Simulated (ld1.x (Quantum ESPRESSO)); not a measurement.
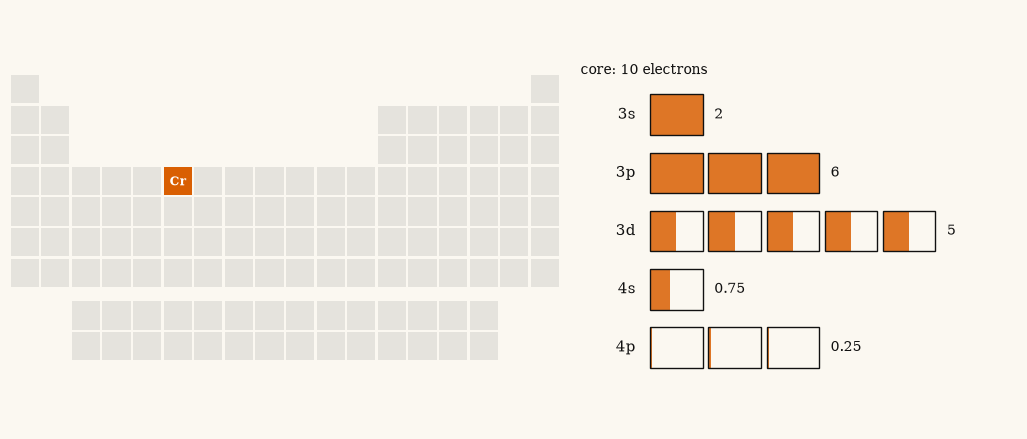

Fig. 1: Left, the place of chromium in the periodic table; right, the valence shells of the reference configuration: a box for each of the 2l + 1 orbitals, shaded by the share of the shell that is filled, with the electron count at the right.

# Pseudopotential generation for Cr (part 1 of 2)

System: chromium (Cr, Z = 24), core [Ne], reference valence 3s2 3p6 3d5 4s0.75 4p0.25, valence charge 14.
Method: ultrasoft potential, PBE, scalar-relativistic, made with ld1.x (Quantum ESPRESSO) 7.5.

**Input file**
```
 &input
   title='Cr', zed=24., rel=1, dft='PBE', iswitch=3,
   config='[Ar] 3d5 4s0.75 4p0.25',
   nld=3, rlderiv=1.95, eminld=-7.0, emaxld=5.0, deld=0.02
 /
 &inputp
   pseudotype=3, tm=.true., lloc=-1, rcloc=1.60,
   nlcc=.true., rcore=1.84,
   which_augfun='PSQ', rmatch_augfun_nc=.true.,
   file_pseudopw='Cr.UPF', file_wfcaegen='ae.wfc', file_wfcncgen='nc.wfc', file_beta='beta', file_chi='chi', file_wfcusgen='us.wfc'
 /
6
3S  1  0   2.00   0.00  1.20  1.60  0.0
4S  2  0   0.75   0.00  1.20  1.60  0.0
3P  2  1   6.00   0.00  1.35  1.80  0.0
4P  3  1   0.25   0.00  1.35  1.80  0.0
3D  3  2   5.00   0.00  1.25  1.75  0.0
3D  3  2   0.00   0.60  1.25  1.75  0.0
 &test
   configts(1)='3s2 3p6 3d5 4s0.75 4p0.25'
 /
```

**Input of the test run**
```
 &input
   title='Cr', zed=24., rel=1, dft='PBE', iswitch=2,
   config='[Ar] 3d5 4s0.75 4p0.25'
 /
 &test
   file_pseudo='Cr.UPF', nconf=8,
   configts(1)='3s2 3p6 3d5 4s0.75 4p0.25',
   configts(2)='3s2 3p6 3d5 4s1 4p0',
   configts(3)='3s2 3p6 3d5 4s0 4p0',
   configts(4)='3s2 3p6 3d4 4s0 4p0',
   configts(5)='3s2 3p6 3d6 4s0 4p0',
   configts(6)='3s2 3p6 3d4 4s1 4p1',
   configts(7)='3s2 3p5 3d5 4s1 4p0',
   configts(8)='3s1 3p6 3d5 4s1 4p0'
 /
```

Hardware: 1 CPU thread, shared host.

Command:
```bash
ld1.x < Cr.in > Cr.out
```

**Log**
```
     Program LD1 v.7.5
     --------------------------- All-electron run ----------------------------

     Cr
     scalar relativistic calculation

     atomic number is 24.00
     dft =PBE   lsd =0 sic =0 latt =0  beta=0.20 tr2=1.0E-14
     Exchange-correlation= PBE
                           (   1   4   3   4   0   0   0)
     mesh =1183 r(mesh) =  99.18097 a.u. xmin = -7.00 dx = 0.01250
     1 Ry =  13.60569312 eV, c = 137.03599908

     n l     nl                  e(Ry)          e(Ha)          e(eV)
     1 0     1S 1( 2.00)      -432.2705      -216.1352     -5881.3391
     2 0     2S 1( 2.00)       -49.0593       -24.5297      -667.4861
     2 1     2P 1( 6.00)       -41.2358       -20.6179      -561.0413
     3 0     3S 1( 2.00)        -5.4655        -2.7327       -74.3619
     3 1     3P 1( 6.00)        -3.3676        -1.6838       -45.8184
     3 2     3D 1( 5.00)        -0.2408        -0.1204        -3.2769
     4 0     4S 1( 0.75)        -0.3137        -0.1569        -4.2682
     4 1     4P 1( 0.25)        -0.0883        -0.0442        -1.2016

     final scf error:  8.1E-15 reached in  24 iterations

     Etot =   -2101.002558 Ry,   -1050.501279 Ha,  -28585.596058 eV

     Ekin =    2122.269609 Ry,    1061.134804 Ha,   28874.949023 eV
     Encl =   -5013.211491 Ry,   -2506.605745 Ha,  -68208.217100 eV
     Eh   =     887.141621 Ry,     443.570811 Ha,   12070.176656 eV
     Exc  =     -97.202298 Ry,     -48.601149 Ha,   -1322.504637 eV

     normalization and overlap integrals

     s(1S/1S) =  1.000000  <r> =   0.0636  <r2> =    0.0054  r(max) =   0.0417
     s(2S/2S) =  1.000000  <r> =   0.2931  <r2> =    0.1015  r(max) =   0.2428
     s(2P/2P) =  1.000000  <r> =   0.2598  <r2> =    0.0831  r(max) =   0.1988
     s(3S/3S) =  1.000000  <r> =   0.9021  <r2> =    0.9404  r(max) =   0.7764
     s(3P/3P) =  1.000000  <r> =   0.9662  <r2> =    1.1039  r(max) =   0.7961
     s(3D/3D) =  1.000000  <r> =   1.5034  <r2> =    3.2507  r(max) =   0.8369
     s(4S/4S) =  1.000000  <r> =   3.4101  <r2> =   13.5831  r(max) =   2.7441
     s(4P/4P) =  1.000000  <r> =   5.2280  <r2> =   33.0162  r(max) =   3.8940

     ------------------------ End of All-electron run ------------------------

     --------------------- Generating US pseudopotential ---------------------

      Generating local potential from pseudized AE potential:
      Matching radius rcloc =   1.6000

      Local pseudo, rcloc= 1.603 Estimated cut-off energy=     9.65 Ry

      Computing core charge for nlcc:

       r > 1.86 : true rho core
       r < 1.86 : rho core = a sin(br)/r    a=   0.00  b=   1.61

      Integrated core pseudo-charge :   0.00
      Wfc-us  3S rcutus= 1.603  Estimated cut-off energy=    21.38 Ry
      Wfc-us  4S rcutus= 1.603  Estimated cut-off energy=    44.02 Ry
      Wfc-us  3P rcutus= 1.817  Estimated cut-off energy=    26.01 Ry
      Wfc-us  4P rcutus= 1.817  Estimated cut-off energy=    49.31 Ry
      Wfc-us  3D rcutus= 1.772  Estimated cut-off energy=    36.65 Ry
      Wfc-us  3D rcutus= 1.772  Estimated cut-off energy=    48.83 Ry

     Q pseudized with Bessel functions
     Expected ecutrho=     252.3984 due to l1=  2   l2=  2

     ------------------- End of pseudopotential generation -------------------

     --------------------------- All-electron run ----------------------------

     Cr
     scalar relativistic calculation

     atomic number is 24.00
     dft =PBE   lsd =0 sic =0 latt =0  beta=0.20 tr2=1.0E-14
     Exchange-correlation= PBE
                           (   1   4   3   4   0   0   0)
     mesh =1183 r(mesh) =  99.18097 a.u. xmin = -7.00 dx = 0.01250
     1 Ry =  13.60569312 eV, c = 137.03599908

     n l     nl                  e(Ry)          e(Ha)          e(eV)
     1 0     1S 1( 2.00)      -432.2705      -216.1352     -5881.3391
     2 0     2S 1( 2.00)       -49.0593       -24.5297      -667.4861
     2 1     2P 1( 6.00)       -41.2358       -20.6179      -561.0413
     3 0     3S 1( 2.00)        -5.4655        -2.7327       -74.3619
     3 1     3P 1( 6.00)        -3.3676        -1.6838       -45.8184
     3 2     3D 1( 5.00)        -0.2408        -0.1204        -3.2769
     4 0     4S 1( 0.75)        -0.3137        -0.1569        -4.2682
     4 1     4P 1( 0.25)        -0.0883        -0.0442        -1.2016

     final scf error:  8.1E-15 reached in  24 iterations

     Etot =   -2101.002558 Ry,   -1050.501279 Ha,  -28585.596058 eV

     Ekin =    2122.269609 Ry,    1061.134804 Ha,   28874.949023 eV
     Encl =   -5013.211491 Ry,   -2506.605745 Ha,  -68208.217100 eV
     Eh   =     887.141621 Ry,     443.570811 Ha,   12070.176656 eV
     Exc  =     -97.202298 Ry,     -48.601149 Ha,   -1322.504637 eV

     normalization and overlap integrals

     s(1S/1S) =  1.000000  <r> =   0.0636  <r2> =    0.0054  r(max) =   0.0417
     s(2S/2S) =  1.000000  <r> =   0.2931  <r2> =    0.1015  r(max) =   0.2428
     s(2P/2P) =  1.000000  <r> =   0.2598  <r2> =    0.0831  r(max) =   0.1988
     s(3S/3S) =  1.000000  <r> =   0.9021  <r2> =    0.9404  r(max) =   0.7764
     s(3P/3P) =  1.000000  <r> =   0.9662  <r2> =    1.1039  r(max) =   0.7961
     s(3D/3D) =  1.000000  <r> =   1.5034  <r2> =    3.2507  r(max) =   0.8369
     s(4S/4S) =  1.000000  <r> =   3.4101  <r2> =   13.5831  r(max) =   2.7441
     s(4P/4P) =  1.000000  <r> =   5.2280  <r2> =   33.0162  r(max) =   3.8940

     ------------------------ End of All-electron run ------------------------

     Computing logarithmic derivative in   1.94588
     Computing logarithmic derivative in   1.94588
     Computing the partial wave expansion
     R is outside the sphere for l=    0 j= 0.00
     R is outside the sphere for l=    0 j= 0.00
     R is outside the sphere for l=    1 j= 0.00
     R is outside the sphere for l=    1 j= 0.00
     R is outside the sphere for l=    2 j= 0.00
     R is outside the sphere for l=    2 j= 0.00

     ---------------------- Testing the pseudopotential ----------------------

     Cr
     scalar relativistic calculation

     atomic number is 24.00   valence charge is 14.00
     dft =PBE   lsd =0 sic =0 latt =0  beta=0.20 tr2=1.0E-14
     mesh =1183 r(mesh) =  99.18097 xmin = -7.00 dx = 0.01250

     n l     nl             e AE (Ry)        e PS (Ry)    De AE-PS (Ry)
     1 0     3S   1( 2.00)       -5.46550       -5.46549       -0.00000
     2 1     3P   1( 6.00)       -3.36759       -3.36759       -0.00000
     3 2     3D   1( 5.00)       -0.24085       -0.24085       -0.00000
     2 0     4S   1( 0.75)       -0.31371       -0.31370       -0.00001
     3 1     4P   1( 0.25)       -0.08832       -0.08831       -0.00000

     eps = 4.0E-15  iter = 11

     Etot =   -2101.002558 Ry,   -1050.501279 Ha,  -28585.596058 eV
     Etotps =  -173.141752 Ry,     -86.570876 Ha,   -2355.713548 eV

     Ekin =      35.160126 Ry,      17.580063 Ha,     478.377889 eV
     Encl =    -349.834842 Ry,    -174.917421 Ha,   -4759.745509 eV
     Ehrt =     146.454643 Ry,      73.227322 Ha,    1992.616932 eV
     Ecxc =     -19.623764 Ry,      -9.811882 Ha,    -266.994917 eV
     (Ecc =      -0.000000 Ry,      -0.000000 Ha,      -0.000000 eV)
     Epseu=      14.702085 Ry,       7.351043 Ha,     200.032057 eV

     ---------------------- End of pseudopotential test ----------------------
```

**Output of the test run (extracts)**
```
     ---------------------- Testing the pseudopotential ----------------------

     Cr
     scalar relativistic calculation

     atomic number is 24.00   valence charge is 14.00
     dft =PBE   lsd =0 sic =0 latt =0  beta=0.20 tr2=1.0E-14
     mesh =1183 r(mesh) =  99.18097 xmin = -7.00 dx = 0.01250

     n l     nl             e AE (Ry)        e PS (Ry)    De AE-PS (Ry)
     1 0     3S   1( 2.00)       -5.46550       -5.46549       -0.00000
     2 1     3P   1( 6.00)       -3.36759       -3.36759       -0.00000
     3 2     3D   1( 5.00)       -0.24085       -0.24085       -0.00000
     2 0     4S   1( 0.75)       -0.31371       -0.31370       -0.00001
     3 1     4P   1( 0.25)       -0.08832       -0.08831       -0.00000

     eps = 4.0E-15  iter = 11

     Etot =   -2101.002558 Ry,   -1050.501279 Ha,  -28585.596058 eV
     Etotps =  -173.141752 Ry,     -86.570876 Ha,   -2355.713548 eV

     Ekin =      35.160126 Ry,      17.580063 Ha,     478.377889 eV
     Encl =    -349.834842 Ry,    -174.917421 Ha,   -4759.745509 eV
     Ehrt =     146.454643 Ry,      73.227322 Ha,    1992.616932 eV
     Ecxc =     -19.623764 Ry,      -9.811882 Ha,    -266.994917 eV
     (Ecc =      -0.000000 Ry,      -0.000000 Ha,      -0.000000 eV)
     Epseu=      14.702085 Ry,       7.351043 Ha,     200.032057 eV

     ---------------------- End of pseudopotential test ----------------------

     ---------------------- Testing the pseudopotential ----------------------

     Cr
     scalar relativistic calculation

     atomic number is 24.00   valence charge is 14.00
     dft =PBE   lsd =0 sic =0 latt =0  beta=0.20 tr2=1.0E-14
     mesh =1183 r(mesh) =  99.18097 xmin = -7.00 dx = 0.01250

     n l     nl             e AE (Ry)        e PS (Ry)    De AE-PS (Ry)
     1 0     3S   1( 2.00)       -5.43824       -5.43887        0.00063
     2 1     3P   1( 6.00)       -3.33999       -3.33987       -0.00012
     3 2     3D   1( 5.00)       -0.21409       -0.21309       -0.00100
     2 0     4S   1( 1.00)       -0.29450       -0.29556        0.00106
     3 1     4P   1( 0.00)       -0.07265       -0.07176       -0.00089

     eps = 7.3E-15  iter = 24

     Etot =   -2101.058399 Ry,   -1050.529200 Ha,  -28586.355814 eV
     Etotps =  -173.197749 Ry,     -86.598874 Ha,   -2356.475418 eV
     dEtot_ae =      -0.055841 Ry
     dEtot_ps =      -0.055996 Ry,   Delta E=       0.000155 Ry

     Ekin =      35.421870 Ry,      17.710935 Ha,     481.939092 eV
     Encl =    -350.135479 Ry,    -175.067739 Ha,   -4763.835878 eV
     Ehrt =     146.840641 Ry,      73.420321 Ha,    1997.868702 eV
     Ecxc =     -19.664262 Ry,      -9.832131 Ha,    -267.545917 eV
     (Ecc =      -0.000000 Ry,      -0.000000 Ha,      -0.000000 eV)
     Epseu=      14.339481 Ry,       7.169741 Ha,     195.098583 eV

     ---------------------- End of pseudopotential test ----------------------

     ---------------------- Testing the pseudopotential ----------------------

     Cr
     scalar relativistic calculation

     atomic number is 24.00   valence charge is 14.00
     dft =PBE   lsd =0 sic =0 latt =0  beta=0.20 tr2=1.0E-14
     mesh =1183 r(mesh) =  99.18097 xmin = -7.00 dx = 0.01250

     n l     nl             e AE (Ry)        e PS (Ry)    De AE-PS (Ry)
     1 0     3S   1( 2.00)       -5.95220       -5.95202       -0.00018
     2 1     3P   1( 6.00)       -3.85684       -3.85551       -0.00134
     3 2     3D   1( 5.00)       -0.72577       -0.72759        0.00183
     2 0     4S   1( 0.00)       -0.73147       -0.76119        0.02972  !
     3 1     4P   1( 0.00)       -0.44104       -0.45531        0.01427  !

     eps = 5.0E-15  iter = 15

     Etot =   -2100.551196 Ry,   -1050.275598 Ha,  -28579.454958 eV
     Etotps =  -172.684122 Ry,     -86.342061 Ha,   -2349.487165 eV
     dEtot_ae =       0.451363 Ry
     dEtot_ps =       0.457631 Ry,   Delta E=      -0.006268 Ry

     Ekin =      32.683965 Ry,      16.341983 Ha,     444.688003 eV
     Encl =    -343.281931 Ry,    -171.640966 Ha,   -4670.588609 eV
     Ehrt =     139.848741 Ry,      69.924370 Ha,    1902.739052 eV
     Ecxc =     -19.359183 Ry,      -9.679591 Ha,    -263.395103 eV
     (Ecc =      -0.000000 Ry,      -0.000000 Ha,      -0.000000 eV)
     Epseu=      17.424286 Ry,       8.712143 Ha,     237.069491 eV

     ---------------------- End of pseudopotential test ----------------------

     ---------------------- Testing the pseudopotential ----------------------

     Cr
     scalar relativistic calculation

     atomic number is 24.00   valence charge is 14.00
     dft =PBE   lsd =0 sic =0 latt =0  beta=0.20 tr2=1.0E-14
     mesh =1183 r(mesh) =  99.18097 xmin = -7.00 dx = 0.01250

     n l     nl             e AE (Ry)        e PS (Ry)    De AE-PS (Ry)
     1 0     3S   1( 2.00)       -6.99316       -6.98862       -0.00455
     2 1     3P   1( 6.00)       -4.88474       -4.87944       -0.00530  !
     3 2     3D   1( 4.00)       -1.67988       -1.67775       -0.00213
     2 0     4S   1( 0.00)       -1.37009       -1.42485        0.05476  !
     3 1     4P   1( 0.00)       -0.98872       -1.02315        0.03443  !

     eps = 6.6E-16  iter = 17

     Etot =   -2099.371357 Ry,   -1049.685678 Ha,  -28563.402430 eV
     Etotps =  -171.503755 Ry,     -85.751878 Ha,   -2333.427463 eV
     dEtot_ae =       1.631202 Ry
     dEtot_ps =       1.637997 Ry,   Delta E=      -0.006795 Ry

     Ekin =      32.167268 Ry,      16.083634 Ha,     437.657975 eV
     Encl =    -328.466968 Ry,    -164.233484 Ha,   -4469.020762 eV
     Ehrt =     127.125468 Ry,      63.562734 Ha,    1729.630104 eV
     Ecxc =     -18.529395 Ry,      -9.264698 Ha,    -252.105262 eV
     (Ecc =      -0.000000 Ry,      -0.000000 Ha,      -0.000000 eV)
     Epseu=      16.199872 Ry,       8.099936 Ha,     220.410483 eV

     ---------------------- End of pseudopotential test ----------------------
```

(Continued in part 2.) Outcome of the run: generated, but the overlap operator is not positive, so unusable.

The calculation behind this needed 1.4 s (wall time) on one thread (processor not recorded).
